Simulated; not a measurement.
# Current across vacuum gaps: Co(0001) / 4.75 Å vacuum / Co(0001) and others, part 2 of 2

Wanted: the decay constant and apparent barrier from a series of gaps about Co(0001) / 4.75 Å vacuum / Co(0001).

unnamed code; plane-wave DFT, PBE, PAW files, collinear spin; density and current solved under bias between two reservoirs (Landauer), atoms on ideal sites; PAW set soft_1.

So far: The structure; Gap of 4.75 Å.

### Step 2. Gap of 4.75 Å (continued)

The Hartree potential energy less that at 0 V, planar mean, 0.6 V by z:

| z (Å) | Hartree potential energy less that at 0 V, planar mean, 0.6 V (eV) |
| --- | --- |
| 0.0 | 0.0031 |
| 2.5 | 0.145 |
| 5.0 | 0.278 |
| 7.5 | 0.303 |
| 10.0 | 0.302 |
| 12.5 | 0.301 |
| 15.0 | 0.299 |
| 17.5 | 0.295 |
| 20.0 | 0.289 |
| 22.5 | 0.284 |
| 25.0 | 0.285 |
| 27.5 | 0.275 |
| 30.0 | 0.256 |
| 32.5 | -0.145 |
| 35.0 | -0.280 |
| 37.5 | -0.279 |
| 40.0 | -0.284 |
| 42.5 | -0.286 |
| 45.0 | -0.286 |
| 47.5 | -0.287 |
| 50.0 | -0.293 |
| 52.5 | -0.296 |
| 55.0 | -0.297 |
| 57.5 | -0.299 |
| 60.0 | -0.208 |
| 62.5 | -0.0669 |

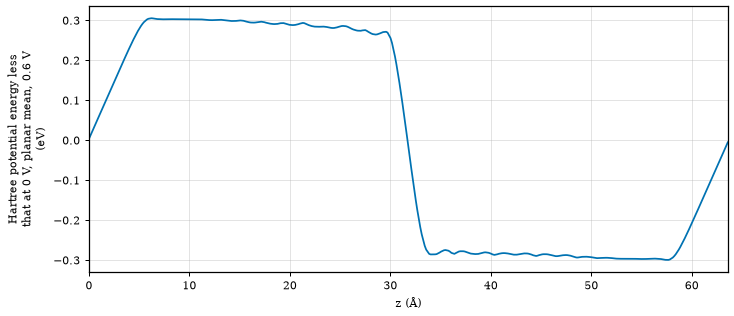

Hartree potential energy less that at 0 V, planar mean, 0.6 V against z.

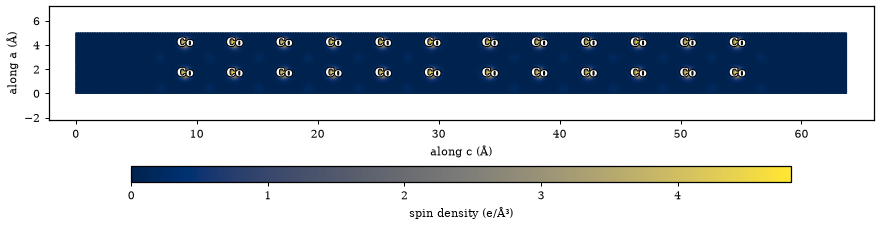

Spin density in the ca plane at fractional y = 0.333, with atoms of Co within 0.2 Å of it.

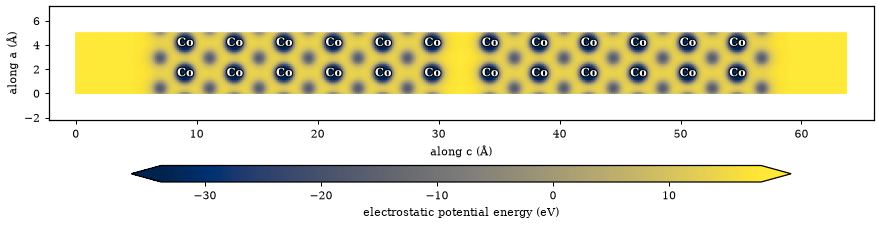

Electrostatic potential energy in the ca plane at fractional y = 0.333, with atoms of Co within 0.2 Å of it. With pseudopotentials it is smooth inside the atoms' cores, unlike the true potential.

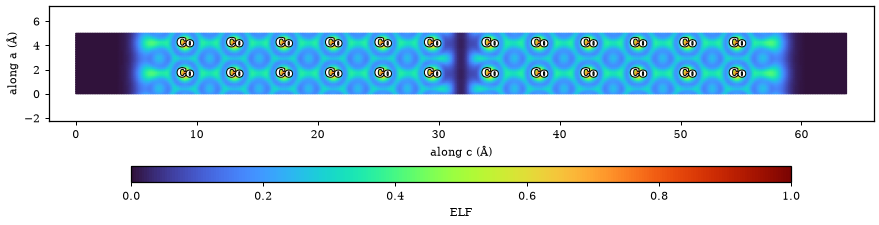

ELF in the ca plane at fractional y = 0.333, with atoms of Co within 0.2 Å of it. It is the smooth field of the valence electrons, not physical close to the nuclei.

I/V at 0.6 V is 0.06432 G0 per cell. The conductance at 0 V is 1.7 times that: the 0 V transmission averaged over ±0.3 eV is 0.096; the step from there to 0.064 is the change of the transmission under bias.

By hand: at 0.6 V the transmission averages 0.0646 per spin between −V/2 and V/2, so I ≈ G0 T V = 7.748×10⁻⁵ S × 0.0646 × 0.6 V = 3.0e-6 A, against 3.0e-6 A from the program's sum.

### Step 3. The sweep at 6.5 Å, gap 6.5 A, plane to plane

The gap changes to 6.5 Å.

The cell differs from the one that the last finished run ended in (c 63.732 → 65.482 Å).

input.yaml reads:

```yaml
crystal:
  lattice:
    - [2.5054, 0.0, 0.0]
    - [-1.2527, 2.1697400466, 0.0]
    - [0.0, 0.0, 65.4823]
  atoms:
    - { symbol: Co, position: [0.3333333333, 0.6666666667, 0.1068991162], spin: 2.0 }
    - { symbol: Co, position: [0.6666666667, 0.3333333333, 0.1381235845], spin: 2.0 }
    - { symbol: Co, position: [0.3333333333, 0.6666666667, 0.1693480528], spin: 2.0 }
    - { symbol: Co, position: [0.6666666667, 0.3333333333, 0.2005725211], spin: 2.0 }
    - { symbol: Co, position: [0.3333333333, 0.6666666667, 0.2317969894], spin: 2.0 }
    - { symbol: Co, position: [0.6666666667, 0.3333333333, 0.2630214577], spin: 2.0 }
    - { symbol: Co, position: [0.3333333333, 0.6666666667, 0.294245926], spin: 2.0 }
    - { symbol: Co, position: [0.6666666667, 0.3333333333, 0.3254703943], spin: 2.0 }
    - { symbol: Co, position: [0.3333333333, 0.6666666667, 0.3566948626], spin: 2.0 }
    - { symbol: Co, position: [0.6666666667, 0.3333333333, 0.3879193309], spin: 2.0 }
    - { symbol: Co, position: [0.3333333333, 0.6666666667, 0.4191437992], spin: 2.0 }
    - { symbol: Co, position: [0.6666666667, 0.3333333333, 0.4503682675], spin: 2.0 }
    - { symbol: Co, position: [0.6666666667, 0.3333333333, 0.5496317325], spin: 2.0 }
    - { symbol: Co, position: [0.3333333333, 0.6666666667, 0.5808562008], spin: 2.0 }
    - { symbol: Co, position: [0.6666666667, 0.3333333333, 0.6120806691], spin: 2.0 }
    - { symbol: Co, position: [0.3333333333, 0.6666666667, 0.6433051374], spin: 2.0 }
    - { symbol: Co, position: [0.6666666667, 0.3333333333, 0.6745296057], spin: 2.0 }
    - { symbol: Co, position: [0.3333333333, 0.6666666667, 0.705754074], spin: 2.0 }
    - { symbol: Co, position: [0.6666666667, 0.3333333333, 0.7369785423], spin: 2.0 }
    - { symbol: Co, position: [0.3333333333, 0.6666666667, 0.7682030106], spin: 2.0 }
    - { symbol: Co, position: [0.6666666667, 0.3333333333, 0.7994274789], spin: 2.0 }
    - { symbol: Co, position: [0.3333333333, 0.6666666667, 0.8306519472], spin: 2.0 }
    - { symbol: Co, position: [0.6666666667, 0.3333333333, 0.8618764155], spin: 2.0 }
    - { symbol: Co, position: [0.3333333333, 0.6666666667, 0.8931008838], spin: 2.0 }
magnetization:
  spin_polarized: true
kpoints:
  mp_grid: { grid: [9, 9, 1] }
hamiltonian:
  xc: pbe
  pseudopotentials: { kind: paw, paw: { folder: soft_1 } }
scf:
  occupations: { method: fermi_dirac, width: 0.1 }
  max_iter: 80
output:
  current_voltage:
    leads: [[5, 7], [17, 19]]
    bias: [0.6]
    kmesh: [20, 20]
    de: 0.036
    electrode_ends: [11, 12]
  write_potential: true
  write_density: true
  volumetric_format: npy
```

Launch:

```bash
$ dft run input.yaml --threads 4 --pin off --max-ram 15360MiB --backend cpu --events-out ev --progress --plain --runs-dir out
```

Numbers of over 12 decimals in the logs are rounded to 6 here.

The log of the run:

```text
[...]
Crystal: 24 atoms, lattice volume = 355.966 Å³
Basis set: ecut = 420 eV, 6933 PW (Γ)
Bands: 274, of which v1, the nominal top of the filled ones, is band 204 counted from 1 (203 counted from 0)
Symmetry: 12 space group operations
[...]
k-points: 12 of 81 (time reversal used)
[...]
Starting moments: Σ|m| = 48 μB on 24 of 24 sites
[...]
k-point 11 ↓: bands = [... 200 lower, 13.3396, 13.3396, 13.3873, 13.3873, 13.3874, 13.3874, 13.3946, 13.3946, ... 66 higher]
--- Current–voltage curve ---
[...]
electrodes : end at 29.49 and 35.99 Å
  density    : 291 bands, filled at a thermal energy of 1.000e-1 eV; current at 300 K
[...]
At 0 V the conductance is 4.0917e-7 S, 7.5269e12 S/m².
[key lines of the parts left out:]
SCF converged after 16 iterations
Magnetization: 38.4399 μB (223.2200 up, 184.7800 down)
Free energy (F): -123025.024905 eV
Fermi energy:    12.447742 eV
```

Run time: 20 min. Hardware: 4 threads of Arm Neoverse V1, shared host; peak memory 3.6 GiB; 78 min of CPU time.

Numbers from this step:

| Property | Result |
| --- | --- |
| free energy | -123025.0249 eV |
| energy at zero smearing | -123024.6181 eV |
| Fermi energy | 12.45 eV |
| absolute magnetization | 42.70 μB |
| conductance at 0 V | 7.53e12 S/m² |
| conductance at 0 V per cell | 0.005281 G₀ |
| current at 0.6 V | 1.20e-7 A |
| voltage drop at 0.6 V | 0.5980 V |
| I/V at the lowest positive bias, per cell | 0.002585 G₀ |

Cell area 5.436 Å². Table of current through one cell by bias:

| bias (V) | I (nA) | current ampere up (nA) | current_ampere down (nA) |
| --- | --- | --- | --- |
| 0.000 | 0 | 0 | 0 |
| 0.600 | 120 | 57.1 | 63.1 |

I/V at 0.6 V is 0.002585 G0 per cell, against 0.06432 at 4.75 Å. The conductance at 0 V is 2.0 times that: the 0 V transmission averaged over ±0.3 eV is 0.0057; the step from there to 0.0026 is the change of the transmission under bias.

### Step 4. Gap of 3.25 Å, plane to plane

The electrodes are moved to 3.25 Å; the physical settings stay.

The cell differs from the one that the last finished run ended in (c 65.482 → 62.232 Å).

input.yaml reads:

```yaml
crystal:
  lattice:
    - [2.5054, 0.0, 0.0]
    - [-1.2527, 2.1697400466, 0.0]
    - [0.0, 0.0, 62.2323]
  atoms:
    - { symbol: Co, position: [0.3333333333, 0.6666666667, 0.112481782], spin: 2.0 }
    - { symbol: Co, position: [0.6666666667, 0.3333333333, 0.145336907], spin: 2.0 }
    - { symbol: Co, position: [0.3333333333, 0.6666666667, 0.1781920321], spin: 2.0 }
    - { symbol: Co, position: [0.6666666667, 0.3333333333, 0.2110471572], spin: 2.0 }
    - { symbol: Co, position: [0.3333333333, 0.6666666667, 0.2439022823], spin: 2.0 }
    - { symbol: Co, position: [0.6666666667, 0.3333333333, 0.2767574073], spin: 2.0 }
    - { symbol: Co, position: [0.3333333333, 0.6666666667, 0.3096125324], spin: 2.0 }
    - { symbol: Co, position: [0.6666666667, 0.3333333333, 0.3424676575], spin: 2.0 }
    - { symbol: Co, position: [0.3333333333, 0.6666666667, 0.3753227825], spin: 2.0 }
    - { symbol: Co, position: [0.6666666667, 0.3333333333, 0.4081779076], spin: 2.0 }
    - { symbol: Co, position: [0.3333333333, 0.6666666667, 0.4410330327], spin: 2.0 }
    - { symbol: Co, position: [0.6666666667, 0.3333333333, 0.4738881578], spin: 2.0 }
    - { symbol: Co, position: [0.6666666667, 0.3333333333, 0.5261118422], spin: 2.0 }
    - { symbol: Co, position: [0.3333333333, 0.6666666667, 0.5589669673], spin: 2.0 }
    - { symbol: Co, position: [0.6666666667, 0.3333333333, 0.5918220924], spin: 2.0 }
    - { symbol: Co, position: [0.3333333333, 0.6666666667, 0.6246772175], spin: 2.0 }
    - { symbol: Co, position: [0.6666666667, 0.3333333333, 0.6575323425], spin: 2.0 }
    - { symbol: Co, position: [0.3333333333, 0.6666666667, 0.6903874676], spin: 2.0 }
    - { symbol: Co, position: [0.6666666667, 0.3333333333, 0.7232425927], spin: 2.0 }
    - { symbol: Co, position: [0.3333333333, 0.6666666667, 0.7560977177], spin: 2.0 }
    - { symbol: Co, position: [0.6666666667, 0.3333333333, 0.7889528428], spin: 2.0 }
    - { symbol: Co, position: [0.3333333333, 0.6666666667, 0.8218079679], spin: 2.0 }
    - { symbol: Co, position: [0.6666666667, 0.3333333333, 0.854663093], spin: 2.0 }
    - { symbol: Co, position: [0.3333333333, 0.6666666667, 0.887518218], spin: 2.0 }
magnetization:
  spin_polarized: true
kpoints:
  mp_grid: { grid: [9, 9, 1] }
hamiltonian:
  xc: pbe
  pseudopotentials: { kind: paw, paw: { folder: soft_1 } }
scf:
  occupations: { method: fermi_dirac, width: 0.1 }
  max_iter: 80
output:
  current_voltage:
    leads: [[5, 7], [17, 19]]
    bias: [0.6]
    kmesh: [20, 20]
    de: 0.036
    electrode_ends: [11, 12]
  write_potential: true
  write_density: true
  volumetric_format: npy
```

The log of the run:

```text
[...]
Crystal: 24 atoms, lattice volume = 338.299 Å³
Basis set: ecut = 420 eV, 6573 PW (Γ)
Bands: 274, of which v1, the nominal top of the filled ones, is band 204 counted from 1 (203 counted from 0)
Symmetry: 12 space group operations
[...]
k-points: 12 of 81 (time reversal used)
[...]
Starting moments: Σ|m| = 48 μB on 24 of 24 sites
[...]
k-point 11 ↓: bands = [... 200 lower, 14.2436, 14.2462, 14.2858, 14.2898, 14.2924, 14.2935, 14.2936, 14.2970, ... 66 higher]
--- Current–voltage curve ---
[...]
electrodes : end at 29.49 and 32.74 Å
  density    : 288 bands, filled at a thermal energy of 1.000e-1 eV; current at 300 K
[...]
At 0 V the conductance is 2.3187e-5 S, 4.2654e14 S/m².
[key lines of the parts left out:]
SCF converged after 16 iterations
Magnetization: 38.4068 μB (223.2034 up, 184.7966 down)
Free energy (F): -123025.422287 eV
Fermi energy:    13.349651 eV
```

It took 19 min on 4 threads; peak memory 3.5 GiB; 75 min of CPU time.

This step gave:

```
free energy                               : -123025.4223 eV
energy at zero smearing                   : -123025.0171 eV
Fermi energy                              : 13.35 eV
magnetization                             : 38.41 μB
absolute magnetization                    : 42.64 μB
conductance at 0 V                        : 4.27e14 S/m²
conductance at 0 V per cell               : 0.2993 G₀
current at 0.6 V                          : 1.30e-5 A
voltage drop at 0.6 V                     : 0.4981 V
I/V at the lowest positive bias, per cell : 0.2802 G₀
```

Cell area 5.436 Å². Table of current through one cell by bias:

| bias (V) | I (μA) | current ampere up (μA) | current_ampere down (μA) |
| --- | --- | --- | --- |
| 0.000 | 0 | 0 | 0 |
| 0.600 | 13.0 | 8.95 | 4.08 |

I/V at 0.6 V is 0.2802 G0 per cell, against 0.002585 at 6.5 Å.

By hand for the two widest gaps: β = ln(0.0643/0.00259) / (6.5 − 4.75) Å = 1.84 Å⁻¹, and ħ²β²/8m = 0.9525 eV Å² × β² = 3.21 eV.

### Step 5. Cost and result by level

Times are for 4 threads of Arm Neoverse V1, shared host. The series side by side:

| no. | gap (A, plane to plane) | I/V at the lowest positive bias, per cell (G₀) | current at 0.6 V (A) | time | memory (GiB) |
| --- | --- | --- | --- | --- | --- |
| 1 | 3.25 | 0.2802 | 1.30e-5 | 19 min | 3.5 |
| 2 | 4.75 | 0.06432 | 2.99e-6 | 20 min | 4.0 |
| 3 | 6.5 | 0.002585 | 1.20e-7 | 20 min | 3.6 |

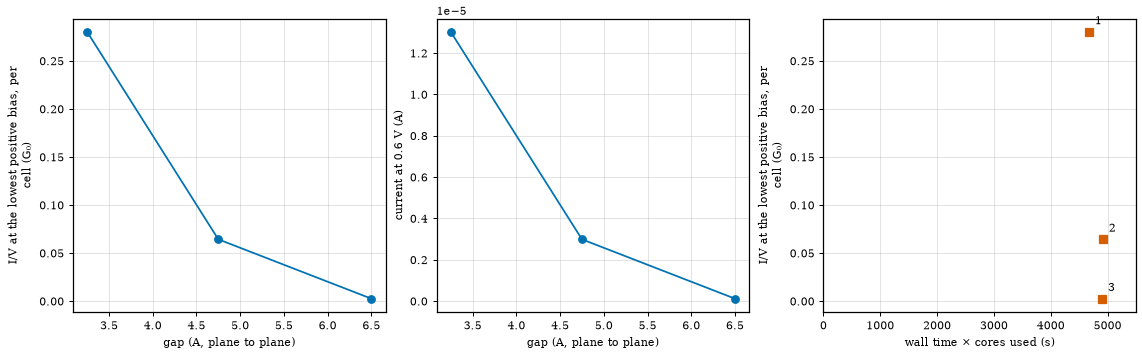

The series as plots; the last panel sets the first result against cost, with the runs numbered as in the table.

The runs together. Transmission per spin at 0 V, zone mean against energy, zero at the Fermi level:

| energy (eV) | 3.25 | 4.75 | 6.5 |
| --- | --- | --- | --- |
| -0.288 | 0.278 | 0.0918 | 0.00419 |
| -0.252 | 0.277 | 0.0869 | 0.00330 |
| -0.216 | 0.284 | 0.102 | 0.00302 |
| -0.180 | 0.278 | 0.103 | 0.00364 |
| -0.144 | 0.286 | 0.101 | 0.0117 |
| -0.108 | 0.290 | 0.100 | 0.00660 |
| -0.072 | 0.302 | 0.116 | 0.00748 |
| -0.036 | 0.286 | 0.116 | 0.00646 |
| 0.000 | 0.298 | 0.114 | 0.00372 |
| 0.036 | 0.294 | 0.102 | 0.00439 |
| 0.072 | 0.306 | 0.102 | 0.0183 |
| 0.108 | 0.318 | 0.0821 | 0.00333 |
| 0.144 | 0.361 | 0.0892 | 0.00365 |
| 0.180 | 0.371 | 0.0909 | 0.00439 |
| 0.216 | 0.383 | 0.0763 | 0.00464 |
| 0.252 | 0.390 | 0.0844 | 0.00539 |
| 0.288 | 0.391 | 0.0754 | 0.00238 |

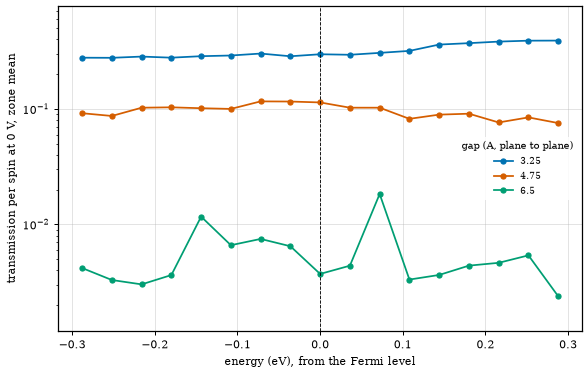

Transmission per spin at 0 V, zone mean against energy.

### Step 6. What came out

- I/V at 0.6 V, gap 3.25 Å: 0.2802 G0 per cell
- I/V at 0.6 V, gap 4.75 Å: 0.06432 G0 per cell
- I/V at 0.6 V, gap 6.5 Å: 0.002585 G0 per cell
- decay constant β over all gaps: 1.45 Å⁻¹
- decay constant β between the two widest gaps: 1.84 Å⁻¹
- apparent barrier ħ²β²/8m from the widest gaps: 3.21 eV

**Reading.** Between the two widest gaps the current (at 0.6 V) falls by a factor of 6.3 per ångström (β = 1.8 Å⁻¹), an apparent barrier of 3.2 eV. The gaps are counted from plane to plane of nuclei. Over all gaps β is 1.5 Å⁻¹, lower, since the current saturates towards contact (0.28 G0 per cell at 3.25 Å). An apparent barrier under the work function is expected while the two surface potentials overlap. The conductance at 0 V is 1.7 times I/V at 4.75 Å and 2.0 times I/V at 6.5 Å. At 6.5 Å the 0 V transmission averaged over ±0.3 eV is 0.0057; the step from there to 0.0026 is the change of the transmission under bias. The decay is taken from the current. At 0.6 V the share of the bias that falls between the cuts in the two leads rises from 83 % at 3.25 Å to 99.7 % at 6.5 Å. On every other k-point the current at 6.5 Å differs by up to 27 % (at 0.6 V), so the mesh isn't converged. One magnetic start was tried, and the two spins conduct in parallel without mixing.

[Logs are printed without paths, hosts, clocks, repeated set-up lines and the standing remarks that a program may print on its own settings, such as how far it seeks lower states.]

[Hosts, paths, dates, database ids (printed as entryN), source tags and the programs' standing remarks are cut or masked in the printed files.]
